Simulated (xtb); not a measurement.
# C3H6CuNO (Cu(CNMe)(OMe)) at 3 levels

Wanted: a comparison of 3 runs (GFN2-xTB, GFN0-xTB, GFN1-xTB) of C3H6CuNO (Cu(CNMe)(OMe)). 

The calculation is run with xtb 6.7.1.

4 further runs of the same task are left out: 4 set aside as unsound or not needed.

### Step 1. The structure to begin with

C3H6CuNO has 12 atoms, charge 0, and is taken as a singlet. SMILES: `C[N+]#[C-]->[Cu][O]C`. Geometry: a GFN2-xTB relaxation, a rough one for these elements and not checked as a minimum. This is one conformer, not always the lowest.

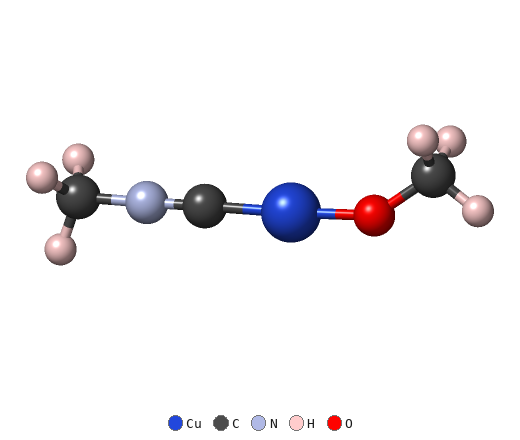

The structure, seen from a chosen angle (copper blue, carbon dark grey, nitrogen light blue, hydrogen pink, oxygen red).

### Step 2. Energy and forces at GFN2-xTB (run 1)

Contents of .CHRG:

```
0
```

Contents of .UHF:

```
0
```

Contents of start.xyz:

```xyz
12
Cu(CNMe)(OMe)
Cu     0.129900    -0.285780    -0.792870
C      0.096420    -0.404540     0.944420
N      0.075730    -0.499440     2.109260
C      0.041260    -0.587650     3.494410
H      0.013920    -1.637750     3.791160
H     -0.849580    -0.081320     3.871100
H      0.931850    -0.115710     3.913990
O      0.135470    -0.117560    -2.454650
C     -0.096010     0.749640    -3.492000
H     -1.091880     1.215680    -3.422080
H     -0.039990     0.206850    -4.447270
H      0.652910     1.557580    -3.515450
```

Launch:

```
$ xtb --gfn 2 --json --grad -- start.xyz | tee run.log
```

What it wrote:

```text
* xtb version 6.7.1
[...]
          :  # basis functions                  36          :
[...]
          :  # electrons                        40          :
[...]
          :  Hamiltonian                  GFN2-xTB          :
[...]
          :  net charge                          0          :
          :  unpaired electrons                  0          :
[...]
   *** convergence criteria satisfied after 14 iterations ***
[...]
         ::                     SUMMARY                     ::
         :::::::::::::::::::::::::::::::::::::::::::::::::::::
         :: total energy             -20.325257937702 Eh    ::
         :: gradient norm              0.000782848845 Eh/a0 ::
         :: HOMO-LUMO gap              2.599504650565 eV    ::
         ::.................................................::
         :: SCC energy               -20.556979103227 Eh    ::
         :: -> isotropic ES            0.039245854709 Eh    ::
         :: -> anisotropic ES         -0.002031202398 Eh    ::
         :: -> anisotropic XC          0.002707158574 Eh    ::
         :: -> dispersion             -0.005555731969 Eh    ::
         :: repulsion energy           0.231721165525 Eh    ::
         :: add. restraining           0.000000000000 Eh    ::
         :: total charge              -0.000000000000 e     ::
         :::::::::::::::::::::::::::::::::::::::::::::::::::::
[...]
        20        2.0000           -0.3425067              -9.3201 (HOMO)
        21                         -0.2469766              -6.7206 (LUMO)
[...]
     #   Z          covCN         q      C6AA      α(0)
     1  29          1.659     0.063   148.379    27.737
     2   6          1.798     0.016    30.781     8.966
     3   7          1.822     0.004    21.871     6.930
     4   6          3.684    -0.046    21.604     6.655
     5   1          0.924     0.089     1.893     2.152
     6   1          0.924     0.088     1.898     2.154
     7   1          0.924     0.088     1.899     2.155
     8   8          1.619    -0.412    21.102     6.200
     9   6          3.627     0.087    19.533     6.366
    10   1          0.923     0.004     2.996     2.707
    11   1          0.923     0.013     2.836     2.634
    12   1          0.923     0.005     2.968     2.694
[...]
          | TOTAL ENERGY              -20.325257937702 Eh   |
          | GRADIENT NORM               0.000782848845 Eh/α |
          | HOMO-LUMO GAP               2.599504650565 eV   |
           -------------------------------------------------
[...]
```

Standard error:

```text
normal termination of xtb
```

It took 0.034 s on 1 thread of Arm Neoverse N1, shared host.

### Step 3. Energy and forces at GFN0-xTB (run 2)

Contents of coord:

```
$coord
      0.245475423589     -0.540045931896     -1.498307152432  cu
      0.182207392936     -0.764469806456      1.784695146619  c
      0.143108959418     -0.943804815683      3.985923725628  n
      0.077970099902     -1.110497557136      6.603477867154  c
      0.026304987655     -3.094898960606      7.164254094636  h
     -1.605473520960     -0.153672528455      7.315318801039  h
      1.760941289233     -0.218660209880      7.396369154524  h
      0.256001198103     -0.222156203211     -4.638616231813  o
     -0.181432605225      1.416614292064     -6.598923627193  c
     -2.063354160956      2.297302255185     -6.466793976559  h
     -0.075570147724      0.390889848879     -8.404122302264  h
      1.233821084029      2.943399617195     -6.643237704816  h
$end
```

Launch:

```
$ xtb coord --chrg 0 --grad --gfn0 --parallel 1 > out.txt 2> xtb.err
```

What it wrote:

```text
* xtb version 6.7.1
[...]
          :  # basis functions                  42          :
[...]
          :  # electrons                        40          :
[...]
 Zeroth order Hamiltonian       ...        0 min,  0.001 sec ( 17.687%)
[...]
         ::                     SUMMARY                     ::
         :::::::::::::::::::::::::::::::::::::::::::::::::::::
         :: total energy             -20.423625238157 Eh    ::
         :: gradient norm              0.070880757926 Eh/a0 ::
         :: HOMO-LUMO gap              3.559926951644 eV    ::
         ::.................................................::
         :: H0 energy                -20.530334752410 Eh    ::
         :: repulsion energy           0.244254052084 Eh    ::
         :: electrostat energy        -0.101040029400 Eh    ::
         :: -> Gsolv                   0.000000000000 Eh    ::
         ::    -> Gsasa                0.000000000000 Eh    ::
         ::    -> Gshift               0.000000000000 Eh    ::
         :: dispersion energy         -0.002627685364 Eh    ::
         :: short-range corr.         -0.033876823067 Eh    ::
         :: add. restraining           0.000000000000 Eh    ::
         :: total charge               0.000000000000 e     ::
         :::::::::::::::::::::::::::::::::::::::::::::::::::::
[...]
        20        2.0000           -0.3834055             -10.4330 (HOMO)
        21                         -0.2525806              -6.8731 (LUMO)
[...]
     #   Z          covCN         q      C6AA      α(0)
     1  29          1.659     0.361   164.165    28.588
     2   6          1.798     0.126    28.576     8.629
     3   7          1.822    -0.669    40.003     9.406
     4   6          3.684     0.169    20.209     6.510
     5   1          0.924     0.070     2.083     2.257
     6   1          0.924     0.069     2.098     2.265
     7   1          0.924     0.069     2.094     2.263
     8   8          1.619    -0.436    21.413     6.258
     9   6          3.627    -0.004    23.494     7.056
    10   1          0.923     0.076     2.019     2.222
    11   1          0.923     0.089     1.887     2.148
    12   1          0.923     0.078     1.996     2.210
[...]
          | TOTAL ENERGY              -20.423625238157 Eh   |
          | GRADIENT NORM               0.070880757926 Eh/α |
          | HOMO-LUMO GAP               3.559926951644 eV   |
           -------------------------------------------------
[...]
```

Standard error:

```text
normal termination of xtb
```

It took 0.03 s on 1 thread of Arm Neoverse N1, shared host.

### Step 4. Energy and forces at GFN1-xTB (run 3)

.CHRG is that of step 2.

.UHF is that of step 2.

Contents of geom.xyz:

```xyz
12

Cu     0.12990000    -0.28578000    -0.79287000
C      0.09642000    -0.40454000     0.94442000
N      0.07573000    -0.49944000     2.10926000
C      0.04126000    -0.58765000     3.49441000
H      0.01392000    -1.63775000     3.79116000
H     -0.84958000    -0.08132000     3.87110000
H      0.93185000    -0.11571000     3.91399000
O      0.13547000    -0.11756000    -2.45465000
C     -0.09601000     0.74964000    -3.49200000
H     -1.09188000     1.21568000    -3.42208000
H     -0.03999000     0.20685000    -4.44727000
H      0.65291000     1.55758000    -3.51545000
```

Launch:

```
$ xtb geom.xyz --gfn 1 --grad --json | tee out.txt
```

What it wrote:

```text
* xtb version 6.7.1
[...]
          :  # basis functions                  42          :
[...]
          :  # electrons                        40          :
[...]
          :  Hamiltonian                  GFN1-xTB          :
[...]
          :  net charge                          0          :
          :  unpaired electrons                  0          :
[...]
   *** convergence criteria satisfied after 11 iterations ***
[...]
         ::                     SUMMARY                     ::
         :::::::::::::::::::::::::::::::::::::::::::::::::::::
         :: total energy             -21.899785693306 Eh    ::
         :: gradient norm              0.042609723486 Eh/a0 ::
         :: HOMO-LUMO gap              2.555759651991 eV    ::
         ::.................................................::
         :: SCC energy               -22.133755284954 Eh    ::
         :: -> electrostatic           0.064846168645 Eh    ::
         :: repulsion energy           0.237253116936 Eh    ::
         :: dispersion energy         -0.003283525289 Eh    ::
         :: halogen bond corr.         0.000000000000 Eh    ::
         :: add. restraining           0.000000000000 Eh    ::
         :: total charge              -0.000000000000 e     ::
         :::::::::::::::::::::::::::::::::::::::::::::::::::::
[...]
        20        2.0000           -0.3603106              -9.8046 (HOMO)
        21                         -0.2663882              -7.2488 (LUMO)
[...]
     #   Z sym  total        # sym  WBO       # sym  WBO       # sym  WBO
 ---------------------------------------------------------------------------
     1  29      2.296 --     2      1.033     8      1.016     3      0.181
     2   6      3.564 --     3      2.374     1      1.033
     3   7      3.572 --     2      2.374     4      0.976     1      0.181
     4   6      3.942 --     3      0.976     7      0.969     5      0.969
                             6      0.969
     5   1      1.002 --     4      0.969
     6   1      1.001 --     4      0.969
     7   1      1.001 --     4      0.969
     8   8      2.120 --     1      1.016     9      0.982
     9   6      3.941 --     8      0.982    10      0.979    11      0.978
                            12      0.978
    10   1      1.014 --     9      0.979
    11   1      1.016 --     9      0.978
[...]
          | TOTAL ENERGY              -21.899785693306 Eh   |
          | GRADIENT NORM               0.042609723486 Eh/α |
          | HOMO-LUMO GAP               2.555759651991 eV   |
           -------------------------------------------------
[...]
```

Standard error:

```text
normal termination of xtb
```

Run time: 0.034 s. Hardware: 1 thread of Arm Neoverse N1, shared host.

### Step 5. All runs side by side

```csv
run,level,energy (Eh),dipole moment (D),HOMO energy (eV),LUMO energy (eV),wall time
1,GFN2-xTB,-20.325258,5.35,-9.32,-6.72,0.034 s
2,GFN0-xTB,-20.423625,8.70,-10.43,-6.87,0.03 s
3,GFN1-xTB,-21.899786,6.03,-9.80,-7.25,0.034 s
```

### Step 6. Summary of results

| quantity | value |
| --- | --- |
| run 3: total energy | -21.89979 Eh |
| run 3: dipole moment | 6.03 D |
| run 3: HOMO energy | -9.80 eV |
| run 3: LUMO energy | -7.25 eV |
| run 3: HOMO–LUMO gap | 2.56 eV |
| run 3: dispersion energy | -8.62 kJ/mol |
| run 3: largest force on an atom | 1.641 eV/Å |

In words: The dipole moment (its size) runs from 5.35 D (GFN2-xTB) to 8.70 D (GFN0-xTB). The HOMO–LUMO gap runs from 2.56 eV (GFN1-xTB) to 3.56 eV (GFN0-xTB). Force-field and semi-empirical energies have zeros of their own, so their totals don't compare. All runs together took 0.098 s, the longest 0.034 s.
